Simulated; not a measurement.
# Manganese, dhcp under PBEsol: ground state and equation of state, part 2 of 3

The plan for manganese in the dhcp structure: relax it, solve it on a dense k-mesh, then scale the cell to 7 volumes from 88 to 112 % of the relaxed one and try a fit of the equation of state. The start is antiferromagnetic (alternate layers). The k-meshes are 14×14×4 for the relaxation; 19×19×6 for the dense run; 16×16×5 for the volumes.

DFT, PBEsol, plane waves (420 eV) with PAW, scalar-relativistic. The steps go on from the part before.

## 4. Equation of state: 88 %

input.yaml

```yaml
crystal:
  lattice:
    - [2.3514850442, 0.0, 0.0]
    - [-1.1757425221, 2.0364457849, 0.0]
    - [0.0, 0.0, 7.5865348705]
  atoms:
    - { symbol: Mn, position: [1.0, 0.0, 1.0], spin: 3.0 }
    - { symbol: Mn, position: [1.0, 1.0, 0.5], spin: 3.0 }
    - { symbol: Mn, position: [0.3333333333, 0.6666666667, 0.25], spin: -3.0 }
    - { symbol: Mn, position: [0.6666666667, 0.3333333333, 0.75], spin: -3.0 }
hamiltonian:
  xc: pbesol
  pseudopotentials:
    kind: paw
    paw:
      Mn: "pseudopotentials/Mn.paw"
basis:
  ecutwfc: 420
  fft_grid_basis: typed
kpoints:
  mp_grid: { grid: [16, 16, 5], shift: [0, 0, 0] }
magnetization:
  spin_polarized: true
scf:
  occupations: { method: fermi_dirac, width: 0.05 }
  lower_state_search: "off"
output:
  stress: true
  write_density: true
  write_potential: true
  elf: true
  volumetric_format: npy
```

Log:

```text
Warning: <dir> the record states the generating functional pbe (its physics header spells it `PBE`), which answers neither for hamiltonian.xc's functional nor for the pbesol family's — results may be inconsistent (PPs are generated against a specific XC)
Warning: RAYON_NUM_THREADS=2 ignored (pool sized by the plan → 2); use --threads N
Engine: dft, aarch64-unknown-linux-gnu
Pseudopotentials: kind: paw
Pseudopotential: Mn, paw, valence charge 15, recommended cutoff 420 eV (normal), <dir>
Functional definition: PBEsol
  exchange = pbesol_x
  correlation = pbesol_c
Crystal: 4 atoms, lattice volume = 36.329 Å³
Basis set: ecut = 420 eV, 673 PW (Γ)
Bands: 44, of which v1, the nominal top of the filled ones, is band 30 counted from 1 (29 counted from 0)
Symmetry: 24 space group operations
Space group: P63/mmc (ITA 194), of the structure as read, at distance tolerance 3.3e-5 Å
Magnetic group: BNS 194.263 (UNI 1493), of the structure as read, at distance tolerance 3.3e-5 Å
k-points: 90 of 1280
Non-local potential: Mn, projectors of the file, l = 0: 3, l = 1: 2, l = 2: 3, l = 3: 1
PAW form: soft (Blöchl's): semilocal exchange-correlation on the pseudo side does not see the compensation charge
PAW frozen core: Mn, regenerated for the run's functional, and the local potential with it (the file was generated under x = pbe(κ = 0.804, μ = 0.2195149727645171), c = pbe(β = 0.06672455060314922))
PAW one-centre angular grid: Mn, 590 points (default); XC on 64 Gauss nodes
Initial density: superposition of atomic densities (chi_scale 0.1, normalization cell)
Starting moments: Σ|m| = 12 μB on 4 of 4 sites
Starting magnetic order: compensated ferrimagnet; no operation exchanges its spin sublattices
Initial wavefunctions: pseudopotential atomic-orbital guess
Functional: x = pbesol(κ = 0.804, μ = 0.12345679012345678), c = pbesol(β = 0.046)
SCF iter   1: F=—  HF=-15473.206302 eV  |F-HF|=—  |Δ(HF+E_count)|=         —  Δρ=1.61e-1 (↑1.59e-1 ↓1.61e-1)  dr2=4.18e0  dr2_m=7.03e0  M=-0.017 μB ∫|m|=6.535 μB  β_m=0.30  ethr=3.10e-3  ⟨swp⟩=4.8  Hψ=26045  notcnv=0  defer=214
preconditioner: auto → none  [metal: Δε(μ)=0.002 eV  Ē_g=9.419 eV  σ=0.050 eV  W_gap=0.01  n_scr=6 (ndim 8)  ℏωp=32.6 eV  f_vac=0.000  D(μ)=4.14/eV (n_scr^D=64)  sad-step TF]
SCF iter   2: F=—  HF=-15472.314495 eV  |F-HF|=—  |Δ(HF+E_count)|=   8.92e-1  Δρ=1.37e-1 (↑1.37e-1 ↓1.34e-1)  dr2=9.48e-1  dr2_m=5.79e0  M=-0.069 μB ∫|m|=6.872 μB  β_m=0.30  ethr=3.10e-3  ⟨swp⟩=3.2  Hψ=13471  notcnv=0  defer=842
Mixer restart at iter 2: flushing history
spin-set hold released at iteration 2 (the charge has settled, or the pull on large starting moments outlasts its swing): the magnetisation degrees of freedom join the quasi-Newton model from the next iteration; the mixer history was flushed
SCF iter   3: F=—  HF=-15472.647059 eV  |F-HF|=—  |Δ(HF+E_count)|=   3.33e-1  Δρ=1.12e-1 (↑9.83e-2 ↓1.12e-1)  dr2=1.48e-1  dr2_m=3.65e0  M=-0.076 μB ∫|m|=6.425 μB  β_m=0.65  ethr=1.58e-3  ⟨swp⟩=2.8  Hψ=11618  notcnv=0  defer=842
SCF iter   4: F=—  HF=-15481.379872 eV  |F-HF|=—  |Δ(HF+E_count)|=    8.73e0  Δρ=3.60e-1 (↑3.60e-1 ↓1.74e-1)  dr2=1.36e2  dr2_m=2.98e0  M=0.459 μB ∫|m|=3.414 μB  β_m=0.31  ethr=2.46e-4  ⟨swp⟩=4.8  Hψ=20955  notcnv=0  defer=820  recentre
SCF iter   5: F=—  HF=-15475.219954 eV  |F-HF|=—  |Δ(HF+E_count)|=    6.16e0  Δρ=2.00e-1 (↑4.59e-2 ↓2.00e-1)  dr2=2.83e1  dr2_m=1.99e0  M=-0.070 μB ∫|m|=4.063 μB  β_m=0.15  ethr=2.46e-4  ⟨swp⟩=4.6  Hψ=21733  notcnv=0  defer=832
SCF iter   6: F=—  HF=-15474.300503 eV  |F-HF|=—  |Δ(HF+E_count)|=   9.19e-1  Δρ=2.93e-2 (↑2.93e-2 ↓1.87e-2)  dr2=8.99e-2  dr2_m=1.70e-1  M=0.014 μB ∫|m|=2.213 μB  β_m=0.29  ethr=2.46e-4  ⟨swp⟩=3.5  Hψ=17891  notcnv=0  defer=833
SCF iter   7: F=—  HF=-15474.317020 eV  |F-HF|=—  |Δ(HF+E_count)|=   1.65e-2  Δρ=2.51e-2 (↑1.62e-2 ↓2.51e-2)  dr2=1.84e-1  dr2_m=9.69e-2  M=0.023 μB ∫|m|=1.969 μB  β_m=0.36  ethr=1.50e-4  ⟨swp⟩=3.1  Hψ=15892  notcnv=0  defer=826
SCF iter   8: F=—  HF=-15474.357500 eV  |F-HF|=—  |Δ(HF+E_count)|=   4.05e-2  Δρ=8.85e-3 (↑8.85e-3 ↓8.20e-3)  dr2=2.00e-2  dr2_m=1.68e-2  M=0.044 μB ∫|m|=0.712 μB  β_m=0.68  ethr=1.50e-4  ⟨swp⟩=3.0  Hψ=12529  notcnv=0  defer=826
SCF iter   9: F=—  HF=-15474.361984 eV  |F-HF|=—  |Δ(HF+E_count)|=   4.48e-3  Δρ=9.08e-3 (↑4.19e-3 ↓9.08e-3)  dr2=9.89e-3  dr2_m=1.35e-2  M=0.027 μB ∫|m|=0.763 μB  β_m=0.84  ethr=3.33e-5  ⟨swp⟩=2.5  Hψ=13822  notcnv=0  defer=827
SCF iter  10: F=—  HF=-15474.368220 eV  |F-HF|=—  |Δ(HF+E_count)|=   6.24e-3  Δρ=6.48e-3 (↑5.06e-3 ↓6.48e-3)  dr2=6.78e-3  dr2_m=9.35e-3  M=0.012 μB ∫|m|=0.647 μB  β_m=0.86  ethr=1.65e-5  ⟨swp⟩=2.0  Hψ=9904  notcnv=0  defer=827
SCF iter  11: F=—  HF=-15474.374939 eV  |F-HF|=—  |Δ(HF+E_count)|=   6.72e-3  Δρ=3.50e-3 (↑3.23e-3 ↓3.50e-3)  dr2=2.68e-3  dr2_m=2.77e-3  M=0.005 μB ∫|m|=0.348 μB  β_m=0.77  ethr=1.13e-5  ⟨swp⟩=2.0  Hψ=11133  notcnv=0  defer=825
SCF iter  12: F=—  HF=-15474.377290 eV  |F-HF|=—  |Δ(HF+E_count)|=   2.35e-3  Δρ=9.59e-4 (↑9.59e-4 ↓5.36e-4)  dr2=5.62e-4  dr2_m=9.62e-5  M=-0.004 μB ∫|m|=0.049 μB  β_m=0.80  ethr=4.47e-6  ⟨swp⟩=2.5  Hψ=14367  notcnv=0  defer=821
SCF iter  13: F=—  HF=-15474.377338 eV  |F-HF|=—  |Δ(HF+E_count)|=   4.82e-5  Δρ=4.88e-4 (↑3.70e-4 ↓4.88e-4)  dr2=2.93e-4  dr2_m=9.14e-6  M=-0.002 μB ∫|m|=0.009 μB  β_m=0.84  ethr=9.36e-7  ⟨swp⟩=2.1  Hψ=8873  notcnv=0  defer=821
SCF iter  14: F=—  HF=-15474.377328 eV  |F-HF|=—  |Δ(HF+E_count)|=   9.98e-6  Δρ=7.20e-5 (↑7.20e-5 ↓5.07e-5)  dr2=3.13e-6  dr2_m=5.20e-7  M=-0.001 μB ∫|m|=0.002 μB  β_m=0.90  ethr=4.89e-7  ⟨swp⟩=1.1  Hψ=7115  notcnv=0  defer=821
SCF iter  15: F=—  HF=-15474.377332 eV  |F-HF|=—  |Δ(HF+E_count)|=   3.94e-6  Δρ=7.97e-5 (↑6.78e-5 ↓7.97e-5)  dr2=7.88e-6  dr2_m=1.58e-7  M=-0.001 μB ∫|m|=0.001 μB  β_m=0.90  ethr=5.22e-9  ⟨swp⟩=2.1  Hψ=10540  notcnv=0  defer=821
SCF iter  16: F=—  HF=-15474.377332 eV  |F-HF|=—  |Δ(HF+E_count)|=   3.02e-7  Δρ=2.31e-5 (↑1.11e-5 ↓2.31e-5)  dr2=2.90e-7  dr2_m=4.55e-8  M=-0.000 μB ∫|m|=0.001 μB  β_m=0.95  ethr=5.22e-9  ⟨swp⟩=1.5  Hψ=7751  notcnv=0  defer=821
SCF iter  17: F=—  HF=-15474.377332 eV  |F-HF|=—  |Δ(HF+E_count)|=   3.07e-8  Δρ=1.47e-5 (↑1.47e-5 ↓8.05e-6)  dr2=1.43e-7  dr2_m=6.21e-9  M=-0.000 μB ∫|m|=0.000 μB  β_m=0.83  ethr=1.67e-10  ⟨swp⟩=14.4  Hψ=58468  notcnv=0
iter 18 did not close the SCF: its close was put off for a magnetic moment that had not settled (scf_convergence_deferred on its scf_iter line)
SCF iter  18: F=-15474.377332 eV  HF=-15474.377332 eV  |F-HF|=1.38e-8  |Δ(HF+E_count)|=   2.37e-8  Δρ=3.93e-6 (↑3.93e-6 ↓3.51e-6)  dr2=1.51e-8  dr2_m=1.39e-9  M=-0.000 μB ∫|m|=0.000 μB  β_m=0.80  ethr=1.67e-10  ⟨swp⟩=7.7  Hψ=43000  notcnv=0
iter 19 did not close the SCF: its close was put off for a magnetic moment that had not settled (scf_convergence_deferred on its scf_iter line)
SCF iter  19: F=-15474.377332 eV  HF=-15474.377332 eV  |F-HF|=1.35e-9  |Δ(HF+E_count)|=  3.13e-10  Δρ=1.83e-6 (↑1.83e-6 ↓1.24e-6)  dr2=1.54e-9  dr2_m=2.92e-10  M=-0.000 μB ∫|m|=0.000 μB  β_m=0.84  ethr=2.51e-11  ⟨swp⟩=5.2  Hψ=37292  notcnv=0
SCF iter  20: F=-15474.377332 eV  HF=-15474.377332 eV  |F-HF|=8.91e-11  |Δ(HF+E_count)|=  2.00e-11  Δρ=6.24e-7 (↑6.24e-7 ↓3.01e-7)  dr2=1.14e-10  dr2_m=2.62e-11  M=-0.000 μB ∫|m|=0.000 μB  ethr=2.57e-12  ⟨swp⟩=5.1  Hψ=36106  notcnv=0
WARN: the starting moments were not kept: the SCF closed with an absolute magnetisation of 8.9e-6 μB, where they sum to 12 μB in size (4 sites). That is at most 0.1 of that sum. Measured as dr2_m measures the in/out step, that magnetisation stands 3.0e-11 eV from none, at or under the dr2_threshold of 1.0e-7 eV: it is no larger than a step whose dr2_m would equal this threshold. The system may hold no moment; this SCF shows only that its start led to no more than that. To try another start: raise the starting moments (crystal.atoms[].spin, magnetization.per_species, magnetization.initial_magnetization, or on a non-collinear deck that types none of these the spinor_matrix: blocks that start its atoms; where the total moment is fixed, keep their sum and leave initial_magnetization as it is; typed ones take the place of any that the run laid by itself, positive ones on a crystal's lanthanoids without a Hubbard term where scf.initial_density.shell_occupations: [] is typed) or, if the notice of its spin-set hold's release reads "site moments contracting" or "site moments show no strong build", lengthen the hold (scf.mixing.spin_hold: { on: { confirm: 4 } }). Each may lead to a state that holds a moment. A second SCF, from the converged charge density, with the starting moments and any scf.initial_density.shell_occupations laid on it anew, would have followed, and was not run: the deck does not ask for one (magnetization.retry_lost_moments is false, the default). To let it run, set magnetization.retry_lost_moments: true and run the deck again, where that key's refused combinations let it; where memory then withholds it, that run's warning says so.
SCF 1 converged in 20 iterations: F = -15474.377332 eV  dr2 = 1.14e-10
SCF converged after 20 iterations
Magnetization: -0.0000 μB (30.0000 up, 30.0000 down)
Absolute magnetization: 0.0000 μB (∫|ρ↑−ρ↓|, with the PAW one-centre terms)
Spin contamination: 0.0000 ħ² per cell (⟨S²⟩ above its minimum at these occupations)
Per-site moments (μB) at R_I (Å): [(-2.277357704925606e-6, 0.9621406736028132), (-2.2773577049336597e-6, 0.9621406736028132), (-1.995237419062057e-6, 0.9621406736028132), (-1.9952374190439808e-6, 0.9621406736028132)]
Free energy (F): -15474.377332 eV
Harris-Foulkes:  -15474.377332 eV  (|F-HF|=8.91e-11)
Internal energy: -15474.343389 eV  (E = F + TS)
E sigma→0 (E₀):  -15474.360361 eV
Entropy (-TS):   -0.033942 eV (-8.486 meV/atom)
Fermi energy:    24.449274 eV
--- Per-component energies (eV) ---
  E_band       = -387.056898
  E_kinetic    = 1259.905224
  E_local      = -5532.573894  (includes V_loc(G=0)·N_el)
  E_nonlocal   = 950.421794
  E_hartree    = 2352.702270
  E_xc         = -470.207937
  E_vxc        = -605.331351  (∫ρ·V_xc dr)
  E_paw        = -5065.408240  (= ΣΔE_a)
  E_vpaw       = -1164.882208  (= ΣTr[D̂ρ^β])
  E_aug_tail   = -0.000042  (compensation charges beyond the density's cutoff)
  E_ewald      = -8969.861166
  E_core_change = 0.678601  (= ΣΔE_core)
  E_smearing   = -0.033942  (= −TS)
  E_closure    = 0.000000  (closes the sum)
  Σ components = -15474.377332   (vs F -15474.377332, Δ=0.00e0)
--- Stress (GPa, compression-positive) ---
       52.219334      -0.000000       0.000000
        0.000000      52.219334      -0.000000
        0.000000      -0.000000      52.512606
  P = ⅓ Tr σ = 52.3171 GPa (523.171 kbar)
--- Band table (eV; the first three rows and the last of 180) ---
  k-point 0 ↑: bands = ["-54.6779", "-54.5319", "-54.5025", "-54.3535", "-24.1141", "-23.4921", "-23.4032", "-22.9375", "-22.9375", "-22.8511", "-22.8511", "-22.8473", "-22.8473", "-22.7599", "-22.7599", "-22.7526", "15.4407", "17.9703", "18.0030", "19.0127", "22.4290", "22.5014", "22.8965", "22.8965", "22.9340", "22.9340", "23.1507", "23.4444", "23.4444", "23.5459", "23.5459", "24.7447", "24.7447", "25.3228", "25.3228", "25.4581", "25.9191", "25.9191", "26.6439", "26.6439", "35.7836", "42.9889", "43.3779", "46.3229"]
  k-point 1 ↑: bands = ["-54.6702", "-54.5691", "-54.4650", "-54.3615", "-24.0822", "-23.6606", "-23.2319", "-22.9332", "-22.9332", "-22.8766", "-22.8766", "-22.8216", "-22.8216", "-22.7872", "-22.7643", "-22.7643", "15.5663", "17.2329", "18.5938", "19.0204", "22.5130", "22.7284", "22.9300", "22.9300", "22.9718", "22.9718", "23.0922", "23.3842", "23.3842", "23.4803", "23.4803", "24.8214", "24.8214", "25.1162", "25.2874", "25.2874", "25.9941", "25.9941", "26.5814", "26.5814", "36.2732", "41.2412", "44.8169", "46.3990"]
  k-point 2 ↑: bands = ["-54.6477", "-54.6128", "-54.4206", "-54.3847", "-23.9894", "-23.8441", "-23.0413", "-22.9207", "-22.9207", "-22.9012", "-22.9012", "-22.8871", "-22.7968", "-22.7968", "-22.7770", "-22.7770", "15.9333", "16.5099", "18.9200", "19.0178", "22.7136", "22.9317", "23.0155", "23.0155", "23.0511", "23.0511", "23.2803", "23.2803", "23.3379", "23.3379", "23.3855", "24.2950", "24.9944", "24.9944", "25.1710", "25.1710", "26.1873", "26.1873", "26.4115", "26.4115", "37.5553", "39.2986", "45.8645", "46.4214"]
  k-point 89 ↓: bands = ["-54.3156", "-54.3143", "-54.2804", "-54.2791", "-23.7948", "-23.7797", "-23.7389", "-23.6676", "-23.5470", "-23.5268", "-23.4517", "-23.4202", "-23.1327", "-23.1082", "-23.0678", "-23.0132", "20.1528", "20.1727", "20.7940", "20.8605", "20.9896", "21.0609", "21.0830", "21.1447", "22.4688", "22.5413", "22.6000", "22.6430", "24.3122", "24.3348", "25.1559", "25.2174", "26.2893", "26.4100", "26.6570", "26.6605", "31.8974", "32.1597", "33.8140", "33.8564", "34.4120", "34.8862", "37.1846", "37.3679"]
```

It took 23 s on 2 threads of Arm Neoverse V1, shared host; peak memory 0.46 GiB.

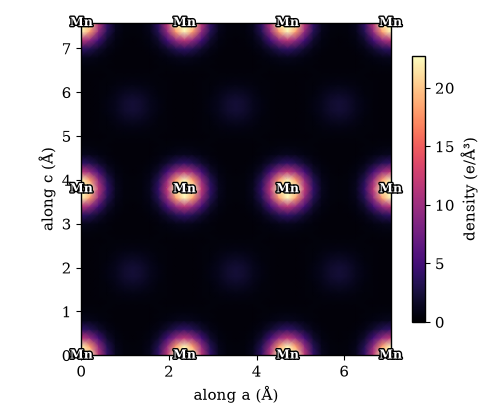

Density in a lattice plane of the grid's cell (edges 2.35 and 7.59 Å, at 0.000 of the third edge), which holds Mn. Only atoms in the plane are labelled; the density scale stops at 22.72 e/Å³. It is the smooth density of the valence electrons, not physical close to the nuclei.

## 5. Equation of state: 92 %

Edit input.yaml of step 4 so:

```diff
@@ -2,5 +2,5 @@
   lattice:
-    - [2.3514850442, 0.0, 0.0]
-    - [-1.1757425221, 2.0364457849, 0.0]
-    - [0.0, 0.0, 7.5865348705]
+    - [2.386587011, 0.0, 0.0]
+    - [-1.1932935055, 2.0668449799, 0.0]
+    - [0.0, 0.0, 7.6997834305]
   atoms:
```

Log (excerpt; [...] marks lines left out):

```text
Warning: <dir> the record states the generating functional pbe (its physics header spells it `PBE`), which answers neither for hamiltonian.xc's functional nor for the pbesol family's — results may be inconsistent (PPs are generated against a specific XC)
Warning: RAYON_NUM_THREADS=2 ignored (pool sized by the plan → 2); use --threads N
[...]
[... 3 set-up lines as earlier in the session ...]
[...]
Crystal: 4 atoms, lattice volume = 37.981 Å³
Basis set: ecut = 420 eV, 721 PW (Γ)
Bands: 44, of which v1, the nominal top of the filled ones, is band 30 counted from 1 (29 counted from 0)
[... 1 set-up line as earlier in the session ...]
[...]
WARN: the starting moments were not kept: the SCF closed with an absolute magnetisation of 1.2e-5 μB, where they sum to 12 μB in size (4 sites). That is at most 0.1 of that sum. Measured as dr2_m measures the in/out step, that magnetisation stands 7.1e-11 eV from none, at or under the [...]
Magnetization: 0.0000 μB (30.0000 up, 30.0000 down)
Absolute magnetization: 0.0000 μB (∫|ρ↑−ρ↓|, with the PAW one-centre terms)
Spin contamination: 0.0000 ħ² per cell (⟨S²⟩ above its minimum at these occupations)
Per-site moments (μB) at R_I (Å): [(4.3754460501578976e-6, 0.9765030996227059), (4.375446050048003e-6, 0.9765030996227061), (-8.853019668664078e-7, 0.9765030996227061), (-8.853019670182952e-7, 0.9765030996227059)]
Free energy (F): -15474.802840 eV
[...]
E sigma→0 (E₀):  -15474.785061 eV
Entropy (-TS):   -0.035558 eV (-8.889 meV/atom)
Fermi energy:    23.229199 eV
[...]
--- Stress (GPa, compression-positive) ---
       30.895836       0.000000       0.000000
       -0.000000      30.895836       0.000000
        0.000000       0.000000      31.262766
  P = ⅓ Tr σ = 31.0181 GPa (310.181 kbar)
--- Band table (eV; the first three rows and the last of 180) ---
[...]
```

It took 24 s on 2 threads of Arm Neoverse V1, shared host; peak memory 0.47 GiB.

## 6. Equation of state: 96 %

Edit input.yaml of step 5 so:

```diff
@@ -2,5 +2,5 @@
   lattice:
-    - [2.386587011, 0.0, 0.0]
-    - [-1.1932935055, 2.0668449799, 0.0]
-    - [0.0, 0.0, 7.6997834305]
+    - [2.4206857181, 0.0, 0.0]
+    - [-1.210342859, 2.0963753265, 0.0]
+    - [0.0, 0.0, 7.8097951998]
   atoms:
@@ -28,5 +28 @@
   stress: true
-  write_density: true
-  write_potential: true
-  elf: true
-  volumetric_format: npy
```

Log (excerpt; [...] marks lines left out):

```text
Warning: <dir> the record states the generating functional pbe (its physics header spells it `PBE`), which answers neither for hamiltonian.xc's functional nor for the pbesol family's — results may be inconsistent (PPs are generated against a specific XC)
Warning: RAYON_NUM_THREADS=2 ignored (pool sized by the plan → 2); use --threads N
[...]
[... 3 set-up lines as earlier in the session ...]
[...]
Crystal: 4 atoms, lattice volume = 39.632 Å³
Basis set: ecut = 420 eV, 741 PW (Γ)
Bands: 44, of which v1, the nominal top of the filled ones, is band 30 counted from 1 (29 counted from 0)
[... 1 set-up line as earlier in the session ...]
[...]
WARN: the starting moments were not kept: the SCF closed with an absolute magnetisation of 1.0e-5 μB, where they sum to 12 μB in size (4 sites). That is at most 0.1 of that sum. Measured as dr2_m measures the in/out step, that magnetisation stands 4.1e-11 eV from none, at or under the [...]
SCF converged after 19 iterations
Magnetization: 0.0000 μB (30.0000 up, 30.0000 down)
Absolute magnetization: 0.0000 μB (∫|ρ↑−ρ↓|, with the PAW one-centre terms)
Spin contamination: 0.0000 ħ² per cell (⟨S²⟩ above its minimum at these occupations)
Per-site moments (μB) at R_I (Å): [(-1.548015885885394e-6, 0.9904550288855776), (-1.5480158856977849e-6, 0.9904550288855776), (3.2416409419598207e-6, 0.9904550288855776), (3.241640941936463e-6, 0.9904550288855776)]
Free energy (F): -15475.030865 eV
[...]
E sigma→0 (E₀):  -15475.012125 eV
Entropy (-TS):   -0.037479 eV (-9.370 meV/atom)
Fermi energy:    22.108534 eV
[...]
--- Stress (GPa, compression-positive) ---
       13.732994       0.000000       0.000000
        0.000000      13.732994      -0.000000
        0.000000      -0.000000      14.078120
  P = ⅓ Tr σ = 13.8480 GPa (138.480 kbar)
```

Run time: 19 s. Hardware: 2 threads of Arm Neoverse V1, shared host; peak memory 0.47 GiB.

## 7. Equation of state: 100 %

Edit input.yaml of step 6 so:

```diff
@@ -2,5 +2,5 @@
   lattice:
-    - [2.4206857181, 0.0, 0.0]
-    - [-1.210342859, 2.0963753265, 0.0]
-    - [0.0, 0.0, 7.8097951998]
+    - [2.4538499175, 0.0, 0.0]
+    - [-1.2269249587, 2.1250963657, 0.0]
+    - [0.0, 0.0, 7.9167919915]
   atoms:
@@ -28 +28,5 @@
   stress: true
+  write_density: true
+  write_potential: true
+  elf: true
+  volumetric_format: npy
```

Log (excerpt; [...] marks lines left out):

```text
Warning: <dir> the record states the generating functional pbe (its physics header spells it `PBE`), which answers neither for hamiltonian.xc's functional nor for the pbesol family's — results may be inconsistent (PPs are generated against a specific XC)
Warning: RAYON_NUM_THREADS=2 ignored (pool sized by the plan → 2); use --threads N
[...]
[... 3 set-up lines as earlier in the session ...]
[...]
Crystal: 4 atoms, lattice volume = 41.283 Å³
Basis set: ecut = 420 eV, 765 PW (Γ)
Bands: 44, of which v1, the nominal top of the filled ones, is band 30 counted from 1 (29 counted from 0)
[... 1 set-up line as earlier in the session ...]
[...]
WARN: the starting moments were not kept: the SCF closed with an absolute magnetisation of 1.2e-4 μB, where they sum to 12 μB in size (4 sites). That is at most 0.1 of that sum. Measured as dr2_m measures the in/out step, that magnetisation stands 5.8e-9 eV from none, at or under the [...]
Magnetization: 0.0000 μB (30.0000 up, 30.0000 down)
Absolute magnetization: 0.0001 μB (∫|ρ↑−ρ↓|, with the PAW one-centre terms)
Spin contamination: 0.0000 ħ² per cell (⟨S²⟩ above its minimum at these occupations)
Per-site moments (μB) at R_I (Å): [(3.35139884535796e-5, 1.004024592194129), (3.351398845356939e-5, 1.004024592194129), (-2.7892328534930706e-5, 1.004024592194129), (-2.7892328534949245e-5, 1.004024592194129)]
Free energy (F): -15475.099659 eV
[...]
E sigma→0 (E₀):  -15475.079835 eV
Entropy (-TS):   -0.039648 eV (-9.912 meV/atom)
Fermi energy:    21.075247 eV
[...]
--- Stress (GPa, compression-positive) ---
       -0.092559       0.000000       0.000000
        0.000000      -0.092559       0.000000
        0.000000       0.000000       0.183528
  P = ⅓ Tr σ = -0.0005 GPa (-0.005 kbar)
--- Band table (eV; the first three rows and the last of 180) ---
[...]
```

Wall time 29 s (2 threads of Arm Neoverse V1, shared host); peak memory 0.49 GiB.

[end of part 2 of 3]
